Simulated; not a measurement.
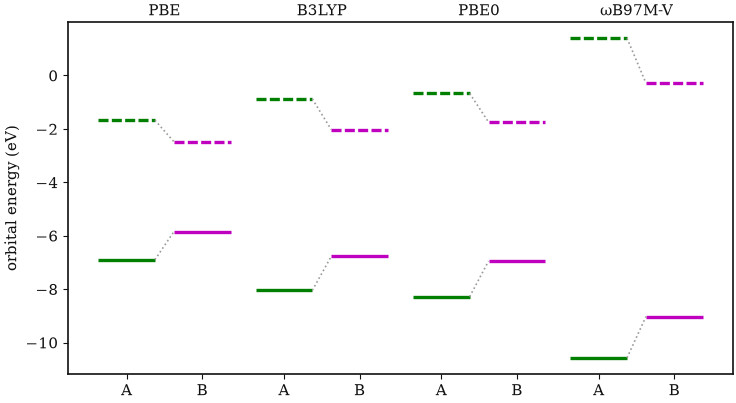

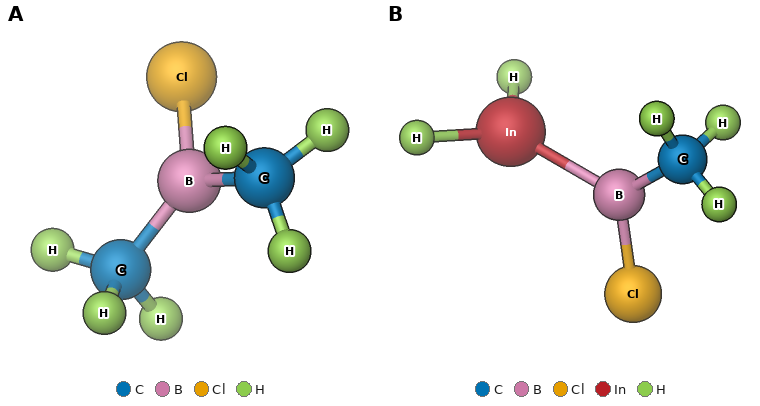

One change: A, C₂H₆BCl (SMILES CB(C)Cl), becomes B, CH₅BClIn (SMILES C[B](Cl)[InH2]). CH₃ on B is replaced by InH₂. HOMO (solid) and LUMO (dashed) computed in def2-TZVPP at PBE0-D4/def2-TZVP geometries, both minima by their frequencies, gas phase. Empty levels above zero depend strongly on the basis.

What does the change do to HOMO and LUMO?

PBE: the HOMO rises by 1.05 eV, the LUMO falls by 0.80 eV, and the separation goes from 5.22 to 3.37 eV. B3LYP: the HOMO rises by 1.27 eV, the LUMO falls by 1.15 eV, and the separation goes from 7.17 to 4.75 eV. PBE0: the HOMO rises by 1.33 eV, the LUMO falls by 1.08 eV, and the separation goes from 7.61 to 5.20 eV. ωB97M-V: the HOMO rises by 1.55 eV, the LUMO falls by 1.68 eV, and the separation goes from 11.97 to 8.75 eV.

Do the functionals agree on the effect?

They agree on the direction for both levels; the HOMO shift lies between 1.05 and 1.55 eV and the LUMO shift between −1.68 and −0.80 eV, while the separations themselves differ by up to 6.7 eV between functionals.

Known limits of this run: core potentials past krypton; spin-orbit coupling is left out, and with In it can shift these values.
